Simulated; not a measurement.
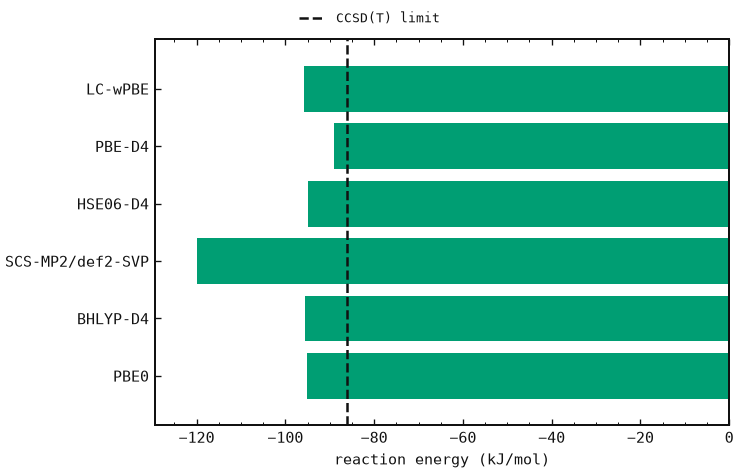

Electronic reaction energy of B₂SiH₆ (BB[SiH3]) + SnH₃OF ([OH][SnH2][F]) → B₂SiH₆O (OBB[SiH3]) + SnH₃F ([F][SnH3]) (SMILES in brackets) at several levels (functionals in def2-TZVPP unless a basis is named), isolated molecules at PBE0-D4 triple-zeta geometries, minima by their frequencies, no zero-point or thermal terms. The line is frozen-core CCSD(T) at the basis limit (MP2 extrapolated from triple and quadruple zeta, plus CCSD(T) less MP2 in a smaller set). No dispersion term is added to LC-wPBE and PBE0. The distance of SCS-MP2/def2-SVP to the limit includes basis error. Core potentials past Kr. The limit lies 8.9 kJ/mol from CCSD(T)/def2-TZVPP, so the line itself is uncertain by a part of that.

**What do zero-point energy and temperature add?**

Zero-point change 4.1 kJ/mol; at 298.15 K and 1 bar the CCSD(T) limit plus thermal terms gives an enthalpy of reaction of −83.8 and a free energy of −77.2 kJ/mol (harmonic PBE0-D4 modes, ideal gas).

**What range do the values span, the line included?**

From −119.8 kJ/mol (SCS-MP2/def2-SVP) to −86.0 kJ/mol (CCSD(T) limit).

Known limits of this run: outer-core shells are correlated without core-valence functions, which makes the correlated values less sure; spin-orbit coupling is left out, and with Sn it can shift these values; one conformer of each flexible molecule.
